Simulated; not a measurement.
**Run report: InCl₃, frequency calculation**

- system: InCl₃, SMILES [Cl][In]([Cl])[Cl]
- method: HF/3-21G, RHF

The geometry was optimised with HF/3-21G.

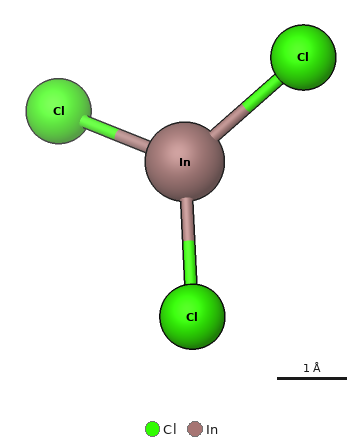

**Figure 1.** The structure (ball-and-stick view, seen at a tilt). Sticks mark near contacts. Bond lengths as drawn: Cl–In 2.37 Å.

The input
```yaml
basis:
  gaussian:
    orbitals: 3-21G.json
crystal:
  periodic: [false, false, false]
  atoms:
    - {symbol: Cl, position_ang: [-0.210464, 0.540744, 2.292615]}
    - {symbol: In, position_ang: [0.013878, -0.015036, -0.005054]}
    - {symbol: Cl, position_ang: [1.051663, -2.055088, -0.637258]}
    - {symbol: Cl, position_ang: [-0.799677, 1.469181, -1.670503]}
hamiltonian:
  xc: hf
phonons:
  temperatures:
    t_min: 298.15
    t_max: 298.15
    t_step: 1
```

Command:
```bash
dft run job.yaml --threads 1 --pin off --max-ram 3480MiB --events-out events.jsonl --progress --plain --runs-dir runs
```

The program's output
```
Functional definition: HF
  name "HF"
  exchange = exact_x
  correlation = 0
927 factors; integrals over basis functions are off by at most 8.8e-5 eV
mean field evaluation 1: about -192850.6197 eV, gradient 2.0e1 eV
mean field evaluation 2: about -192850.6348 eV, gradient 2.0e1 eV
mean field evaluation 4: about -192852.1233 eV, gradient 9.2e-1 eV
mean field evaluation 8: about -192852.1268 eV, gradient 1.5e-5 eV
mean field -192852.12678824 eV, -7087.1849396014 hartree, gradient 6.8e-5 eV, S^2 0.000000; 0 other end points of the search recorded, 0 dependent functions left out
the calculation of the forces begins
reference -192852.12678824 eV, -7087.1849396014 hartree; 50, 50 occupied and 22, 22 virtual orbitals, 927 factors
these checks for a lower state are left out or cut short: stability, starts, cluster_reference, orbital_swaps, neighbouring_geometries, increment
927 factors; integrals over basis functions are off by at most 8.8e-5 eV
mean field evaluation 16: about -192852.1268 eV, gradient 1.5e-6 eV
mean field -192852.12678757 eV, -7087.1849395768 hartree, gradient 1.6e-6 eV, S^2 0.000000; 0 other end points of the search recorded, 0 dependent functions left out
the calculation of the forces begins
reference -192852.12678757 eV, -7087.1849395768 hartree; 50, 50 occupied and 22, 22 virtual orbitals, 927 factors
these checks for a lower state are left out or cut short: stability, starts, cluster_reference, orbital_swaps, neighbouring_geometries, increment
927 factors; integrals over basis functions are off by at most 8.8e-5 eV
mean field -192852.12678743 eV, -7087.1849395716 hartree, gradient 1.6e-6 eV, S^2 0.000000; 0 other end points of the search recorded, 0 dependent functions left out
the calculation of the forces begins
reference -192852.12678743 eV, -7087.1849395716 hartree; 50, 50 occupied and 22, 22 virtual orbitals, 927 factors
these checks for a lower state are left out or cut short: stability, starts, cluster_reference, orbital_swaps, neighbouring_geometries, increment
927 factors; integrals over basis functions are off by at most 8.7e-5 eV
mean field evaluation 32: about -192852.1268 eV, gradient 1.5e-6 eV
mean field -192852.12676372 eV, -7087.1849387004 hartree, gradient 1.6e-6 eV, S^2 0.000000; 0 other end points of the search recorded, 0 dependent functions left out
the calculation of the forces begins
reference -192852.12676372 eV, -7087.1849387004 hartree; 50, 50 occupied and 22, 22 virtual orbitals, 927 factors
these checks for a lower state are left out or cut short: stability, starts, cluster_reference, orbital_swaps, neighbouring_geometries, increment
927 factors; integrals over basis functions are off by at most 8.8e-5 eV
mean field -192852.12676383 eV, -7087.1849387044 hartree, gradient 1.6e-6 eV, S^2 0.000000; 0 other end points of the search recorded, 0 dependent functions left out
the calculation of the forces begins
reference -192852.12676383 eV, -7087.1849387044 hartree; 50, 50 occupied and 22, 22 virtual orbitals, 927 factors
these checks for a lower state are left out or cut short: stability, starts, cluster_reference, orbital_swaps, neighbouring_geometries, increment
927 factors; integrals over basis functions are off by at most 8.8e-5 eV
mean field -192852.12678160 eV, -7087.1849393574 hartree, gradient 1.6e-6 eV, S^2 0.000000; 0 other end points of the search recorded, 0 dependent functions left out
the calculation of the forces begins
reference -192852.12678160 eV, -7087.1849393574 hartree; 50, 50 occupied and 22, 22 virtual orbitals, 927 factors
these checks for a lower state are left out or cut short: stability, starts, cluster_reference, orbital_swaps, neighbouring_geometries, increment
927 factors; integrals over basis functions are off by at most 8.8e-5 eV
mean field -192852.12678202 eV, -7087.1849393729 hartree, gradient 1.6e-6 eV, S^2 0.000000; 0 other end points of the search recorded, 0 dependent functions left out
the calculation of the forces begins
reference -192852.12678202 eV, -7087.1849393729 hartree; 50, 50 occupied and 22, 22 virtual orbitals, 927 factors
these checks for a lower state are left out or cut short: stability, starts, cluster_reference, orbital_swaps, neighbouring_geometries, increment
927 factors; integrals over basis functions are off by at most 8.8e-5 eV
mean field -192852.12671847 eV, -7087.1849370372 hartree, gradient 1.6e-6 eV, S^2 0.000000; 0 other end points of the search recorded, 0 dependent functions left out
the calculation of the forces begins
reference -192852.12671847 eV, -7087.1849370372 hartree; 50, 50 occupied and 22, 22 virtual orbitals, 927 factors
these checks for a lower state are left out or cut short: stability, starts, cluster_reference, orbital_swaps, neighbouring_geometries, increment
927 factors; integrals over basis functions are off by at most 8.7e-5 eV
mean field evaluation 64: about -192852.1099 eV, gradient 3.1e-1 eV
mean field -192852.12671893 eV, -7087.1849370543 hartree, gradient 1.6e-6 eV, S^2 0.000000; 0 other end points of the search recorded, 0 dependent functions left out
the calculation of the forces begins
reference -192852.12671893 eV, -7087.1849370543 hartree; 50, 50 occupied and 22, 22 virtual orbitals, 927 factors
these checks for a lower state are left out or cut short: stability, starts, cluster_reference, orbital_swaps, neighbouring_geometries, increment
927 factors; integrals over basis functions are off by at most 8.8e-5 eV
mean field -192852.12677876 eV, -7087.1849392530 hartree, gradient 1.6e-6 eV, S^2 0.000000; 0 other end points of the search recorded, 0 dependent functions left out
the calculation of the forces begins
reference -192852.12677876 eV, -7087.1849392530 hartree; 50, 50 occupied and 22, 22 virtual orbitals, 927 factors
these checks for a lower state are left out or cut short: stability, starts, cluster_reference, orbital_swaps, neighbouring_geometries, increment
927 factors; integrals over basis functions are off by at most 8.8e-5 eV
mean field -192852.12677856 eV, -7087.1849392455 hartree, gradient 1.6e-6 eV, S^2 0.000000; 0 other end points of the search recorded, 0 dependent functions left out
the calculation of the forces begins
reference -192852.12677856 eV, -7087.1849392455 hartree; 50, 50 occupied and 22, 22 virtual orbitals, 927 factors
these checks for a lower state are left out or cut short: stability, starts, cluster_reference, orbital_swaps, neighbouring_geometries, increment
927 factors; integrals over basis functions are off by at most 8.8e-5 eV
mean field -192852.12675304 eV, -7087.1849383077 hartree, gradient 1.6e-6 eV, S^2 0.000000; 0 other end points of the search recorded, 0 dependent functions left out
the calculation of the forces begins
reference -192852.12675304 eV, -7087.1849383077 hartree; 50, 50 occupied and 22, 22 virtual orbitals, 927 factors
these checks for a lower state are left out or cut short: stability, starts, cluster_reference, orbital_swaps, neighbouring_geometries, increment
927 factors; integrals over basis functions are off by at most 8.8e-5 eV
mean field evaluation 96: about -192852.1268 eV, gradient 1.8e-4 eV
mean field -192852.12675342 eV, -7087.1849383216 hartree, gradient 1.6e-6 eV, S^2 0.000000; 0 other end points of the search recorded, 0 dependent functions left out
the calculation of the forces begins
reference -192852.12675342 eV, -7087.1849383216 hartree; 50, 50 occupied and 22, 22 virtual orbitals, 927 factors
these checks for a lower state are left out or cut short: stability, starts, cluster_reference, orbital_swaps, neighbouring_geometries, increment
927 factors; integrals over basis functions are off by at most 8.8e-5 eV
mean field -192852.12678309 eV, -7087.1849394119 hartree, gradient 1.6e-6 eV, S^2 0.000000; 0 other end points of the search recorded, 0 dependent functions left out
the calculation of the forces begins
reference -192852.12678309 eV, -7087.1849394119 hartree; 50, 50 occupied and 22, 22 virtual orbitals, 927 factors
these checks for a lower state are left out or cut short: stability, starts, cluster_reference, orbital_swaps, neighbouring_geometries, increment
927 factors; integrals over basis functions are off by at most 8.8e-5 eV
mean field -192852.12678315 eV, -7087.1849394144 hartree, gradient 1.6e-6 eV, S^2 0.000000; 0 other end points of the search recorded, 0 dependent functions left out
the calculation of the forces begins
reference -192852.12678315 eV, -7087.1849394144 hartree; 50, 50 occupied and 22, 22 virtual orbitals, 927 factors
Total energy: -192852.12678824 eV, -7087.1849396014 hartree
Atom 0 at    -0.210464     0.540744     2.292615 Å, force     0.000024     0.000015     0.000008 eV/Å
Atom 1 at     0.013878    -0.015036    -0.005054 Å, force    -0.000079    -0.000030     0.000040 eV/Å
Atom 2 at     1.051663    -2.055088    -0.637258 Å, force     0.000042    -0.000020    -0.000016 eV/Å
Atom 3 at    -0.799677     1.469181    -1.670503 Å, force     0.000013     0.000035    -0.000032 eV/Å
Dipole moment:     0.000057     0.000027    -0.000010 e Å
Vibrations: 96.54 96.54 100.34 347.02 404.23 404.24 cm⁻¹, zero-point energy 0.089821 eV
```

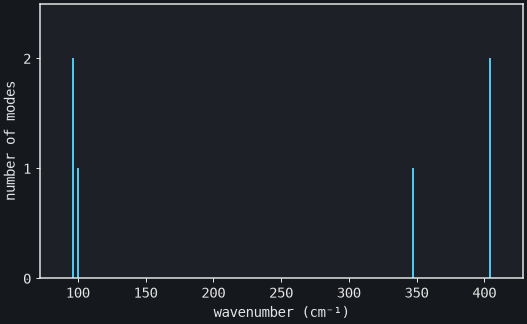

**Figure 2.** Harmonic vibrational wavenumbers from the force constants; neighbouring modes closer than 3 cm⁻¹ are counted in one stick. 6 modes from 97 to 404 cm⁻¹, none imaginary.

Summary

```csv
quantity,value
outcome,converged
total energy,−7087.184940 hartree
basis functions,72
largest force,0.000 eV/Å
zero-point energy,0.003301 hartree
dipole moment,0.00 D
"wavenumbers, lowest and highest",97 and 404 cm⁻¹
hardware,"1 thread of Arm Neoverse V2, 24 GiB of memory available, shared host"
wall time,24 s
peak memory,0.18 GiB
```
